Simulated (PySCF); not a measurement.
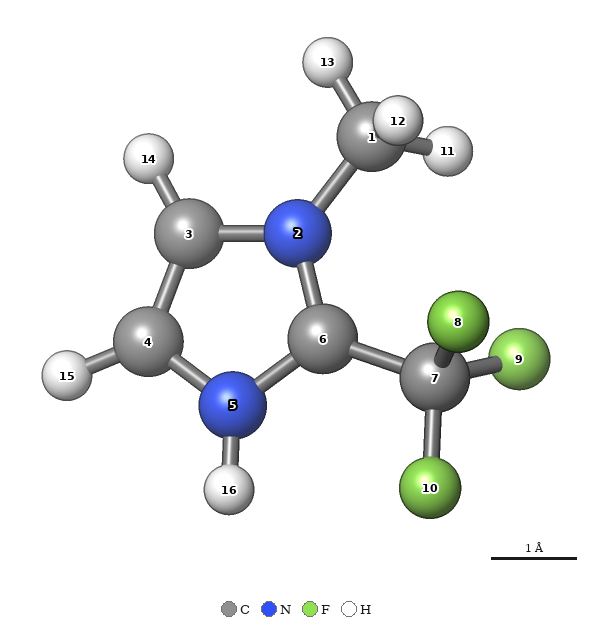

**Figure 1.** The structure (ball-and-stick view, seen at a tilt; atoms are numbered from 1 in the order of the input).

## C₅H₆F₃N₂ (charge +1): excited-state calculation

C₅H₆F₃N₂, charge +1, SMILES C[n+]1cc[nH]c1C(F)(F)F, computed with TDDFT PBE0/def2-SVPD, vertical, gas phase, core orbitals frozen in the response (PySCF 2.14.0).

The geometry comes from this level: GFN2-xTB.

Input file
```
{"job": {"kind": "uv", "xc": "PBE0", "basis": "def2-SVPD", "nstates": 6, "ntriplets": 2}, "charge": 1, "multiplicity": 1}
C      1.790072    -0.643530    -0.126573
N      0.648574     0.233362    -0.086784
C      0.675742     1.586550    -0.210843
C     -0.609460     2.040498    -0.119618
N     -1.398763     0.952899     0.058378
C     -0.623324    -0.137695     0.076636
C     -1.120306    -1.557522     0.252575
F     -0.580052    -2.118362     1.332237
F     -0.794971    -2.306108    -0.799173
F     -2.440596    -1.556508     0.385968
H      1.696934    -1.353717    -0.950351
H      1.872915    -1.204645     0.806045
H      2.692842    -0.053661    -0.267102
H      1.586745     2.133363    -0.354294
H     -0.994991     3.039521    -0.168341
H     -2.408959     0.954498     0.159828
```

The first line tells a small driver script what to run in PySCF; the rest is the geometry in Å.

Machine: 1 CPU thread, shared host.

Launched with:
```bash
OMP_NUM_THREADS=1 python <driver script> task.json out
```

Output
```
coarse grid: 14536 points
cycle   1  E = -601.6713882396  dE =  2.333e+00  |g| = 9.035e-01  |ddm| = 7.025e+00
cycle   2  E = -601.4484227831  dE =  2.230e-01  |g| = 1.466e+00  |ddm| = 2.793e+00
cycle   3  E = -601.8252763673  dE = -3.769e-01  |g| = 1.293e-01  |ddm| = 1.750e+00
cycle   4  E = -601.8281796383  dE = -2.903e-03  |g| = 7.014e-02  |ddm| = 2.849e-01
cycle   5  E = -601.8293522934  dE = -1.173e-03  |g| = 1.305e-02  |ddm| = 1.131e-01
cycle   6  E = -601.8293838289  dE = -3.154e-05  |g| = 2.025e-03  |ddm| = 1.819e-02
cycle   7  E = -601.8293846516  dE = -8.228e-07  |g| = 6.945e-04  |ddm| = 4.039e-03
final grid: 145072 points
cycle   8  E = -601.9021947764  dE = -5.220e-05  |g| = 8.150e-03  |ddm| = 1.600e-01
cycle   9  E = -601.9021891815  dE =  5.595e-06  |g| = 1.012e-02  |ddm| = 2.810e-02
cycle  10  E = -601.9022095520  dE = -2.037e-05  |g| = 1.041e-03  |ddm| = 1.398e-02
cycle  11  E = -601.9022097666  dE = -2.146e-07  |g| = 2.383e-04  |ddm| = 1.547e-03
cycle  12  E = -601.9022097752  dE = -8.522e-09  |g| = 1.350e-04  |ddm| = 6.414e-04
cycle  13  E = -601.9022097788  dE = -3.654e-09  |g| = 3.362e-05  |ddm| = 2.147e-04
cycle  14  E = -601.9022097790  dE = -2.265e-10  |g| = 1.210e-05  |ddm| = 6.106e-05
```

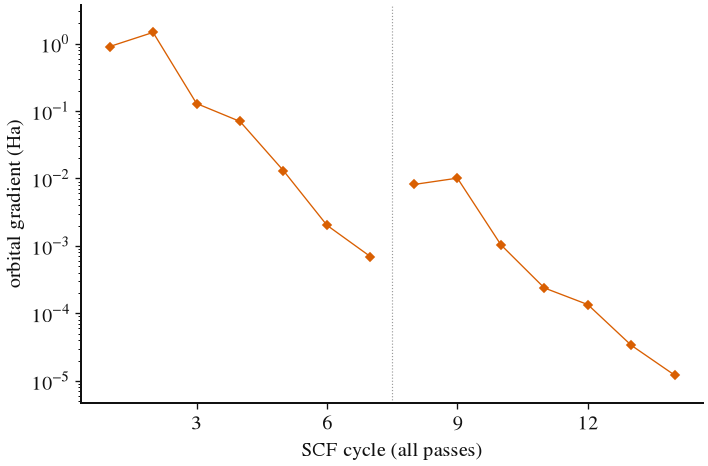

**Figure 2.** Convergence of the self-consistent field: orbital gradient against the SCF cycle. The dotted line marks the change from a coarse to the final integration grid. The first 7 cycles use a coarse grid, the final grid takes over at cycle 8, and the field converges after 14 cycles in all.

```
converged SCF energy = -601.9022097790

Static polarisability (au): isotropic 67.925, principal 47.369 75.386 81.020

Singlet excitations
state   eV       nm        f      main configurations
  1   6.0549    204.8   0.19161   H->L 0.96
  2   7.2540    170.9   0.00235   H-1->L 0.59, H->L+1 0.40
  3   7.9992    155.0   0.00474   H->L+2 0.99
  4   8.1019    153.0   0.43575   H->L+1 0.55, H-1->L 0.38
  5   8.5199    145.5   0.01089   H->L+3 0.61, H-2->L 0.32
  6   8.6041    144.1   0.00040   H-2->L 0.65, H->L+3 0.33

Triplet excitations (Tamm-Dancoff, eV): 4.1925 5.2188
```

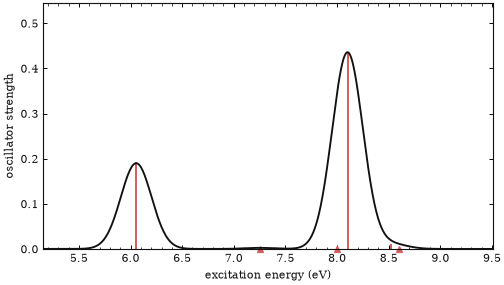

**Figure 3.** Computed excitations as sticks (degenerate states added up, dark ones marked on the axis), with a Gaussian envelope of 0.35 eV full width at half maximum, scaled to the tallest. Of the 6 states the lowest lies at 6.05 eV (f = 0.192); the strongest line is at 8.10 eV, or 153 nm (f = 0.436).

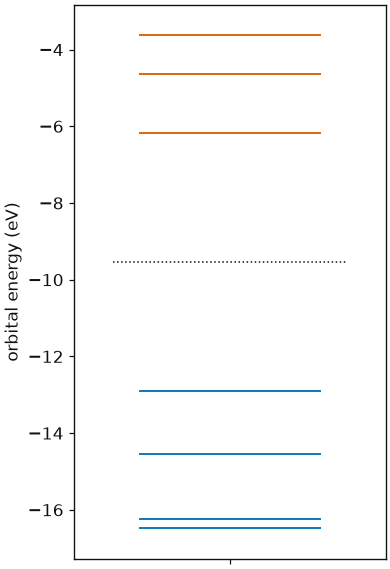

**Figure 4.** Orbital energies near the frontier; the dotted line parts filled from empty levels, and levels within 0.02 eV of each other stand side by side. Highest filled −12.90 eV, lowest empty −6.18 eV, 6.72 eV apart.

Results in brief

| quantity | value |
| --- | --- |
| outcome | converged |
| total energy | −601.902210 hartree |
| HOMO | −12.90 eV |
| LUMO | −6.18 eV |
| mean polarisability | 67.93 a.u. |
| lowest singlet excitation | 6.05 eV |
| wall time | 68 s |
| peak memory | 1.1 GiB |

Hardware: one thread of Arm Neoverse V1. The machine was shared with other jobs.
